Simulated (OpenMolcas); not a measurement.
## Ra⁺: multiconfigurational calculation

System: Ra⁺.
Method: state-averaged SS-CASPT2, IPEA shift 0.25, imaginary shift 0.1 hartree, closed shells 6s 6p correlated, active space 1 electron in the shells 6d 7s 7p, basis ANO-RCC, DKH2 scalar Hamiltonian, spin-orbit coupling by RASSI with atomic mean-field integrals (OpenMolcas).

**Key numbers**

- outcome: converged; degenerate states are split by up to 268 cm⁻¹
- lowest level: 7s ²S₁/₂
- first excited level: 6d ²D₃/₂, 11,802 cm⁻¹ (measured: 12,084)
- energy of the lowest spin-free term: −24947.77677 hartree
- energy of the lowest spin-orbit level: −24947.77677 hartree
- CASPT2 correlation energy: −0.1674 hartree
- largest spread among components of a term: 268.2 cm⁻¹
- lowest reference weight: 0.943
- hardware: 1 thread of Intel Xeon @ 2.90GHz (Ice Lake), 64 GiB of memory available, shared host
- wall time: 12 s

**Notes**

The components of ²D, which symmetry makes degenerate, are split by 268 cm⁻¹ in CASPT2. This is an artefact; the levels of such states rest on averages and are uncertain by about as much. The run is of multi-state type; this report uses its single-state energies. To bear in mind: only configurations of the active space are included.

**Input file**
```
&GATEWAY
Coord
1

Ra 0.0 0.0 0.0
Basis=ANO-RCC
Group=XYZ
NoMove
AngMom=0.0 0.0 0.0
AMFI
&SEWARD
&RASSCF
FileOrb=start.orb
Symmetry=1
Spin=2
nActEl=1 0 0
Inactive=21 22
Ras2=6 3
CIRoot=6 6 1
SDav=6
CIMx=300
Iter=120 100
PrWF=0.3
OrbListing=Nothing
MaxOrb=0
Atom
>>> COPY $Project.JobIph JOB001
&RASSCF
FileOrb=start.orb
Symmetry=2
Spin=2
nActEl=1 0 0
Inactive=21 22
Ras2=6 3
CIRoot=3 3 1
SDav=3
CIMx=300
Iter=120 100
PrWF=0.3
OrbListing=Nothing
MaxOrb=0
Atom
>>> COPY $Project.JobIph JOB002
&RASSI
NrOfJobIphs=2 6 3
1 2 3 4 5 6
1 2 3
IphNames
JOB001
JOB002
EJob
SpinOrbit
DIPRint=1.0
SOCoupling=1000.0
Subsets=2
MEES
Property=10
'ANGMOM' 1 'ANGMOM' 2 'ANGMOM' 3 'MLTPL  1' 1 'MLTPL  1' 2 'MLTPL  1' 3
'AMFI' 1 'AMFI' 2 'AMFI' 3 'MLTPL  2' 6
SOProperty=3
'ANGMOM' 1 'ANGMOM' 2 'ANGMOM' 3
>>> COPY JOB001 $Project.JobIph
&CASPT2
Multistate=6 1 2 3 4 5 6
Frozen=20 19
IPEA=0.25
Imaginary=0.1
MaxIter=60
WThr=0.0 0.3 0.05
PrWF=0.5
NoMix
>>> COPY JOB002 $Project.JobIph
&CASPT2
Multistate=3 1 2 3
Frozen=20 19
IPEA=0.25
Imaginary=0.1
MaxIter=60
WThr=0.0 0.3 0.05
PrWF=0.5
NoMix
```

The file start.orb holds starting orbitals from an earlier step. A driver script formed the levels outside the program, from RASSI's spin-orbit matrix and the CASPT2 energies (for multi-state variants, the effective Hamiltonian), averaged over the components of each term or state. The log and the time are those of the CASPT2 step.

Launched with:
```bash
OMP_NUM_THREADS=1 MOLCAS_MEM=2252 MOLCAS_PROJECT=a pymolcas a.inp > a.log  # once for each step of the input, in one work folder
```

**The program's output (extracts)**
```
--- CASPT2 ---
Orbital specifications:
      -----------------------

      Symmetry species                           1   2
                                                ag  au
      Frozen orbitals                           20  19
      Inactive orbitals                          1   3
      Active orbitals                            6   3
      Secondary orbitals                        43  43
      Deleted orbitals                           0   0
      Number of basis functions                 70  68
Type of calculation                        MS-CASPT2
      Fock operator                              state-specific
      IPEA shift                                 0.25
      Real shift                                 0.00
      Imaginary shift                            0.10
      The input orbitals will be transformed to quasi-canonical
Reference energy:      -24947.6093733531
      E2 (Non-variational):      -0.1671395242
      Shift correction:          -0.0002586913
      E2 (Variational):          -0.1673982156
      Total energy:          -24947.7767715687
      Residual norm:              0.0000001048
      Reference weight:           0.94418
      Contributions to the CASPT2 correlation energy
      Active & Virtual Only:          0.0000000003
      One Inactive Excited:          -0.0223793571
      Two Inactive Excited:          -0.1447601674
Reference energy:      -24947.5493589480
      E2 (Non-variational):      -0.1683522620
      Shift correction:          -0.0002684076
      E2 (Variational):          -0.1686206697
      Total energy:          -24947.7179796177
      Residual norm:              0.0000003627
      Reference weight:           0.94340
      Contributions to the CASPT2 correlation energy
      Active & Virtual Only:         -0.0000000002
      One Inactive Excited:          -0.0288036943
      Two Inactive Excited:          -0.1395485675
::    CASPT2 Root  1     Total energy: -24947.77677157
::    CASPT2 Root  2     Total energy: -24947.71797962
::    CASPT2 Root  3     Total energy: -24947.71794070
::    CASPT2 Root  4     Total energy: -24947.71793745
::    CASPT2 Root  5     Total energy: -24947.71675782
::    CASPT2 Root  6     Total energy: -24947.71793762
::    MS-CASPT2 Root  1     Total energy: -24947.77677164
::    MS-CASPT2 Root  2     Total energy: -24947.71797974
::    MS-CASPT2 Root  3     Total energy: -24947.71794211
::    MS-CASPT2 Root  4     Total energy: -24947.71793784
::    MS-CASPT2 Root  5     Total energy: -24947.71793563
::    MS-CASPT2 Root  6     Total energy: -24947.71675781
--- CASPT2 ---
Orbital specifications:
      -----------------------

      Symmetry species                           1   2
                                                ag  au
      Frozen orbitals                           20  19
      Inactive orbitals                          1   3
      Active orbitals                            6   3
      Secondary orbitals                        43  43
      Deleted orbitals                           0   0
      Number of basis functions                 70  68
Type of calculation                        MS-CASPT2
      Fock operator                              state-specific
      IPEA shift                                 0.25
      Real shift                                 0.00
      Imaginary shift                            0.10
      The input orbitals will be transformed to quasi-canonical
Reference energy:      -24947.5099580188
      E2 (Non-variational):      -0.1556281979
      Shift correction:          -0.0002244246
      E2 (Variational):          -0.1558526225
      Total energy:          -24947.6658106412
      Residual norm:              0.0000000642
      Reference weight:           0.94951
      Contributions to the CASPT2 correlation energy
      Active & Virtual Only:          0.0000000000
      One Inactive Excited:          -0.0106465687
      Two Inactive Excited:          -0.1449816292
Reference energy:      -24947.5099580188
      E2 (Non-variational):      -0.1556281979
      Shift correction:          -0.0002244246
      E2 (Variational):          -0.1558526225
      Total energy:          -24947.6658106412
      Residual norm:              0.0000000642
      Reference weight:           0.94951
      Contributions to the CASPT2 correlation energy
      Active & Virtual Only:          0.0000000000
      One Inactive Excited:          -0.0106465687
      Two Inactive Excited:          -0.1449816292
::    CASPT2 Root  1     Total energy: -24947.66581064
::    CASPT2 Root  2     Total energy: -24947.66581064
::    CASPT2 Root  3     Total energy: -24947.66581064
::    MS-CASPT2 Root  1     Total energy: -24947.66581064
::    MS-CASPT2 Root  2     Total energy: -24947.66581064
::    MS-CASPT2 Root  3     Total energy: -24947.66581064
```

**Spin-orbit levels, grouped by J and assigned**

| Configuration | Level | E (eV) | LS purity (%) | Landé g |
| --- | --- | --- | --- | --- |
| 7s | ²S₁/₂ | 0 | 100 | 2.002 |
| 6d | ²D₃/₂ | 1.463 | 100 | 0.800 |
| 6d | ²D₅/₂ | 1.703 | 100 | 1.200 |
| 7p | ²P°₁/₂ | 2.764 | 100 | 0.666 |
| 7p | ²P°₃/₂ | 3.147 | 100 | 1.334 |

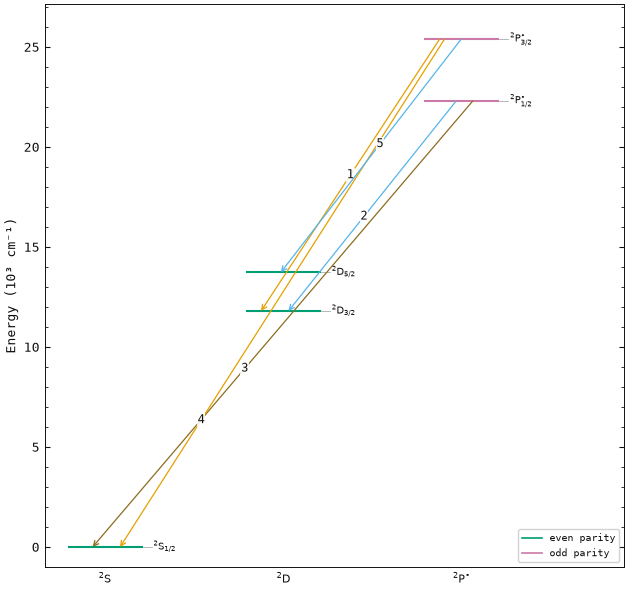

Figure 1. Levels of Ra⁺ with 5 numbered transitions. Rates are at computed energies.

| No. | Upper | Lower | Type | λ (vacuum) | A (s⁻¹) |
| --- | --- | --- | --- | --- | --- |
| 1 | 7p ²P°₃/₂ | 6d ²D₃/₂ | E1 | 736 nm | 4.5×10⁶ |
| 2 | 7p ²P°₁/₂ | 6d ²D₃/₂ | E1 | 953 nm | 2.1×10⁷ |
| 3 | 7p ²P°₁/₂ | 7s ²S₁/₂ | E1 | 449 nm | 1.6×10⁸ |
| 4 | 7p ²P°₃/₂ | 7s ²S₁/₂ | E1 | 394 nm | 2.4×10⁸ |
| 5 | 7p ²P°₃/₂ | 6d ²D₅/₂ | E1 | 859 nm | 2.5×10⁷ |

Line 4 has the largest rate; it falls in the visible region.

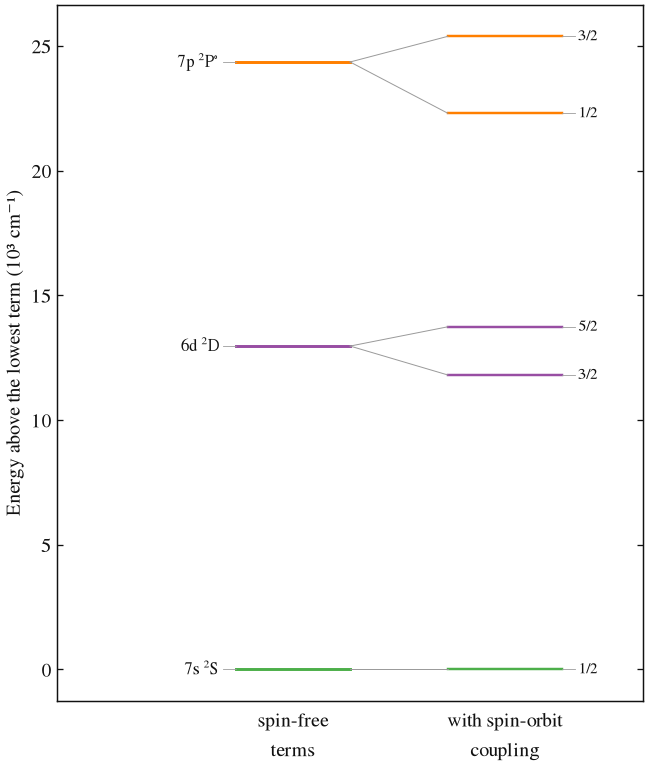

Figure 2. Terms of Ra⁺ without and with spin-orbit coupling; numbers at the right are J. 7s ²S (at 0) gives the one level J = 1/2; 6d ²D (at 13,000 cm⁻¹) splits over 1,930 cm⁻¹ into J = 3/2, 5/2 from the bottom up (normal); 7p ²P° (at 24,400 cm⁻¹) splits over 3,090 cm⁻¹ into J = 1/2, 3/2 from the bottom up (normal). The ground level lies 0 below the lowest term.
